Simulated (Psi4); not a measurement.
# HOF (SMILES OF): wB97X-V/aug-cc-pVTZ

What is the energy change on altering one bond length of HOF at wB97X-V/aug-cc-pVTZ? 

Program for the calculation: Psi4 1.11.

1 further run of the same task is left out (set aside as unsound or not needed).

## 1. The molecule

The species is HOF (3 atoms), meant as a singlet with charge 0. As SMILES, `OF`. The shape is that of a PBE0-D4/def2-TZVP optimisation.

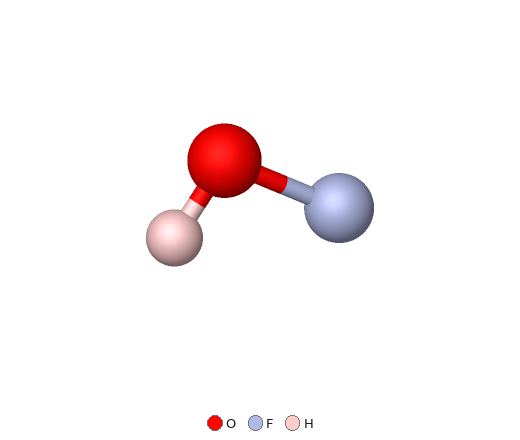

Viewed from a chosen angle; oxygen red, fluorine light blue, hydrogen pink.

## 2. A single-point energy at wB97X-V/aug-cc-pVTZ

The input, calc.inp:

```
memory 2200 MB

molecule molecule1 {
  0 1
  O      0.81369717    -0.39748499     0.40880445
  F     -0.41934912     1.91735392    -0.02074919
  H     -0.39436694    -1.51986893    -0.38805526
  units au
  symmetry c1
}

set basis aug-cc-pVTZ
set puream true
set e_convergence 1e-09
set d_convergence 1e-08
set scf_type pk
set dft_radial_points 99
set dft_spherical_points 590

energy("wb97x-v")
print_variables()
```

On the command line:

```console
psi4 -i calc.inp -o calc.out -n 1
```

calc.out:

```text
Psi4 1.11 release

   => Loading Basis Set <=

    Name: AUG-CC-PVTZ
    Role: ORBITAL
    Keyword: BASIS

         ---------------------------------------------------------
                                   SCF
                              RKS Reference
                        1 Threads,   2098 MiB Core
         ---------------------------------------------------------

  ==> Geometry <==

    Molecular point group: c1
    Full point group: Cs

    Geometry (in Bohr), charge = 0, multiplicity = 1:

       Center              X                  Y                   Z               Mass
    ------------   -----------------  -----------------  -----------------  -----------------
         O            0.719206902257    -1.195734178694    -0.000000000000    15.994914619570
         F           -0.567104648435     1.129948786959     0.000000000000    18.998403162730
         H           -0.723905663831    -2.323376019733     0.000000000000     1.007825032230

  Running in c1 symmetry.

  Rotational constants: A =     19.73327  B =      0.93438  C =      0.89214 [cm^-1]
  Rotational constants: A = 591588.64577  B =  28012.01314  C =  26745.59603 [MHz]
  Nuclear repulsion =   34.062701197293578

  Charge       = 0
  Multiplicity = 1
  Electrons    = 18
  Nalpha       = 9
  Nbeta        = 9

  ==> Algorithm <==

  SCF Algorithm Type is PK.
  DIIS enabled.
  MOM disabled.
  Fractional occupation disabled.
  Guess Type is SAD.
  Energy threshold   = 1.00e-09
  Density threshold  = 1.00e-08
  Integral threshold = 1.00e-12

  ==> Primary Basis <==

  Basis Set: AUG-CC-PVTZ
    Blend: AUG-CC-PVTZ
    Number of shells: 37
    Number of basis functions: 115
    Number of Cartesian functions: 135
    Spherical Harmonics?: true
    Max angular momentum: 3

  ==> DFT Potential <==

   => LibXC <=

    Version 7.1.2

   => Composite Functional: WB97X-V <=

    wB97X-V Hyb-GGA Exchange-Correlation Functional

    Deriv               =              1
    GGA                 =           TRUE
    Meta                =          FALSE

    Exchange Hybrid     =           TRUE
    MP2 Hybrid          =          FALSE

   => Exchange-Correlation Functionals <=

    1.0000   wB97X-V range-separated functional

   => Exact (HF) Exchange <=

    0.8330            HF,LR [omega = 0.3000]
    0.1670               HF

   => LibXC Density Thresholds  <==

    XC_HYB_GGA_XC_WB97X_V:  1.00E-14

   => VV10 Non-Local Parameters <=

    VV10 B              =     6.0000E+00
    VV10 C              =     1.0000E-02

   => Molecular Quadrature <=

    Radial Scheme          =       TREUTLER
    Pruning Scheme         =           NONE
    Nuclear Scheme         =       TREUTLER

    Blocking Scheme        =         OCTREE
    BS radius alpha        =              1
    Pruning alpha          =              1
    Radial Points          =             99
    Spherical Points       =            590
    Total Points           =         171955
    Total Blocks           =           1333
    Max Points             =            256
    Max Functions          =            115
    Weights Tolerance      =       1.00E-15

  ==> Integral Setup <==

  Using in-core PK algorithm.
   Calculation information:
      Number of atoms:                   3
      Number of AO shells:              37
      Number of primitives:             71
      Number of atomic orbitals:       135
      Number of basis functions:       115

      Integral cutoff                 1.00e-12
      Number of threads:                 1

  Performing in-core PK
  Using 66743355 doubles for integral storage.
  We computed 247456 shell quartets total.
  Whereas there are 247456 unique shell quartets.

  Computing range-separated integrals for PK
  We computed 247456 wK shell quartets total.
  Whereas there are 247456 wK unique shell quartets.

  ==> DiskJK: Disk-Based J/K Matrices <==

    J tasked:                  Yes
    K tasked:                  Yes
    wK tasked:                 Yes
    Omega:               3.000E-01
    Memory [MiB]:             1334
    Schwarz Cutoff:          1E-12

  Cached 33.4% of DFT collocation blocks in 0.183 [GiB].

  Minimum eigenvalue in the overlap matrix is 3.6830188329E-04.
  Reciprocal condition number of the overlap matrix is 5.8416924207E-05.
    Using symmetric orthogonalization.

  ==> Pre-Iterations <==

  SCF Guess: Superposition of Atomic Densities via on-the-fly atomic UHF (no occupation information).

   -------------------------
    Irrep   Nso     Nmo
   -------------------------
     A        115     115
   -------------------------
    Total     115     115
   -------------------------

  ==> Iterations <==

                        Total Energy        Delta E     RMS |[F,P]|

   @RKS iter SAD:  -175.01445645594259   -1.75014e+02   0.00000e+00
   @RKS iter   1:  -175.50379381948792   -4.89337e-01   3.05744e-03 ADIIS/DIIS
   @RKS iter   2:  -175.52556169735877   -2.17679e-02   2.40903e-03 ADIIS/DIIS
   @RKS iter   3:  -175.54630913752825   -2.07474e-02   7.63659e-04 ADIIS/DIIS
   @RKS iter   4:  -175.54838751069897   -2.07837e-03   1.68499e-04 ADIIS/DIIS
   @RKS iter   5:  -175.54850066646372   -1.13156e-04   5.12350e-05 DIIS
   @RKS iter   6:  -175.54851523503271   -1.45686e-05   7.59033e-06 DIIS
   @RKS iter   7:  -175.54851602962151   -7.94589e-07   1.70163e-06 DIIS
   @RKS iter   8:  -175.54851612084622   -9.12247e-08   5.93896e-07 DIIS
   @RKS iter   9:  -175.54851613036442   -9.51820e-09   1.11003e-07 DIIS
   @RKS iter  10:  -175.54851613066327   -2.98854e-10   3.42887e-08 DIIS
   @RKS iter  11:  -175.54851613068612   -2.28511e-11   6.61741e-09 DIIS
  Energy and wave function converged.

  ==> Post-Iterations <==

   Electrons on quadrature grid:
      Ntotal   =   18.0000000327 ; deviation = 3.268e-08

    Orbital Energies [Eh]
    ---------------------

    Doubly Occupied:

       1A    -24.813517     2A    -19.333539     3A     -1.396619
       4A     -1.108035     5A     -0.693577     6A     -0.622482
       7A     -0.601333     8A     -0.503447     9A     -0.436795

    Virtual:

      10A      0.027000    11A      0.048103    12A      0.123217
      13A      0.140217    14A      0.155024    15A      0.167737
      16A      0.211331    17A      0.232411    18A      0.239636
      19A      0.260932    20A      0.269264    21A      0.328634
      22A      0.380557    23A      0.400627    24A      0.584796
      25A      0.663031    26A      0.685675    27A      0.686536
      28A      0.708911    29A      0.786553    30A      0.796224
      31A      0.824034    32A      0.846542    33A      0.862737
      34A      0.918364    35A      0.938177    36A      0.941347
      37A      0.983133    38A      0.994759    39A      1.024634
      40A      1.046265    41A      1.093295    42A      1.135797
      43A      1.296456    44A      1.398715    45A      1.414462
      46A      1.451188    47A      1.570887    48A      1.647447
      49A      1.864422    50A      1.929751    51A      1.975004
      52A      2.063148    53A      2.064602    54A      2.178530
      55A      2.209360    56A      2.253362    57A      2.336347
      58A      2.391747    59A      2.439039    60A      2.555640
      61A      2.620345    62A      2.652801    63A      2.726207
      64A      2.746350    65A      2.838294    66A      2.879986
      67A      2.969409    68A      2.979692    69A      3.141622
      70A      3.151782    71A      3.186383    72A      3.411775
      73A      3.458547    74A      3.466775    75A      3.752172
      76A      3.965165    77A      4.078916    78A      4.096666
      79A      4.131808    80A      4.417865    81A      4.482814
      82A      4.547612    83A      4.885557    84A      4.925567
      85A      4.995802    86A      5.038132    87A      5.167549
      88A      5.677066    89A      5.977715    90A      6.272315
      91A      6.336501    92A      6.341501    93A      6.550863
      94A      6.766233    95A      6.806098    96A      6.815068
      97A      6.871769    98A      6.945818    99A      7.209177
     100A      7.364827   101A      7.682183   102A      8.402838
     103A      8.421453   104A      8.530226   105A      8.575183
     106A      8.754568   107A      8.818413   108A      8.823241
     109A      8.871667   110A      8.930727   111A      9.043480
     112A      9.165593   113A      9.492456   114A     13.280311
     115A     14.275979

    Final Occupation by Irrep:
              A
    DOCC [     9 ]
    NA   [     9 ]
    NB   [     9 ]

  @RKS Final Energy:  -175.54851613068612

   => Energetics <=

    Nuclear Repulsion Energy =             34.0627011972935776
    One-Electron Energy =                -310.9091088842620252
    Two-Electron Energy =                 115.0445505410798717
    DFT Exchange-Correlation Energy =     -13.8227139757083464
    Empirical Dispersion Energy =           0.0000000000000000
    VV10 Nonlocal Energy =                  0.0760549909108225
    Total Energy =                       -175.5485161306861244

Computation Completed

Properties will be evaluated at   0.000000,   0.000000,   0.000000 [a0]

Properties computed using the SCF density matrix

 Multipole Moments:

 ------------------------------------------------------------------------------------
     Multipole            Electronic (a.u.)      Nuclear  (a.u.)        Total (a.u.)
 ------------------------------------------------------------------------------------

 L = 1.  Multiply by 2.5417464519 to convert [e a0] to [Debye]
 Dipole X            :         -0.3398595           -0.0741923           -0.4140518
 Dipole Y            :          1.0917183           -1.7197104           -0.6279921
 Dipole Z            :          0.0000000           -0.0000000            0.0000000
 Magnitude           :                                                    0.7522054

 ------------------------------------------------------------------------------------

	total time  =         27 seconds =       0.45 minutes

  Variable Map:
  ----------------------------------------------------------------------------
  "CURRENT ENERGY"              =>    -175.548516130686
  "CURRENT REFERENCE ENERGY"    =>    -175.548516130686
  "DD SOLVATION ENERGY"         =>       0.000000000000
  "DFT FUNCTIONAL TOTAL ENERGY" =>    -175.548516130686
  "DFT TOTAL ENERGY"            =>    -175.548516130686
  "DFT VV10 ENERGY"             =>       0.076054990911
  "DFT XC ENERGY"               =>     -13.822713975708
  "GRID ELECTRONS ALPHA"        =>       9.000000016339
  "GRID ELECTRONS BETA"         =>       9.000000016339
  "GRID ELECTRONS TOTAL"        =>      18.000000032678
  "NUCLEAR REPULSION ENERGY"    =>      34.062701197294
  "ONE-ELECTRON ENERGY"         =>    -310.909108884262
  "PCM POLARIZATION ENERGY"     =>       0.000000000000
  "PE ENERGY"                   =>       0.000000000000
  "SCF ITERATION ENERGY"        =>    -175.548516130686
  "SCF ITERATIONS"              =>      11.000000000000
  "SCF TOTAL ENERGY"            =>    -175.548516130686
  "TWO-ELECTRON ENERGY"         =>     115.044550541080
  "XC GRID RADIAL POINTS"       =>      99.000000000000
  "XC GRID SPHERICAL POINTS"    =>     590.000000000000
  "XC GRID TOTAL POINTS"        =>  171955.000000000000

  Array Variable Map:
  ----------------------------------------------------------------------------
  "CURRENT DIPOLE"              =>      -0.414051793764 ... 0.000000000000 1 by 3
  "SCF DIPOLE"                  =>      -0.414051793764 ... 0.000000000000 1 by 3
  "SCF TOTAL ENERGIES"          =>    -175.014456455943 ... -175.548516130686 1 by 12

    Psi4 run time: 0:00:27.02
```

Run time: 28 s. Hardware: 1 thread of Intel Xeon Platinum 8488C (Sapphire Rapids), shared host; peak memory 0.92 GiB.

(Part 1 of 2 ends here.)
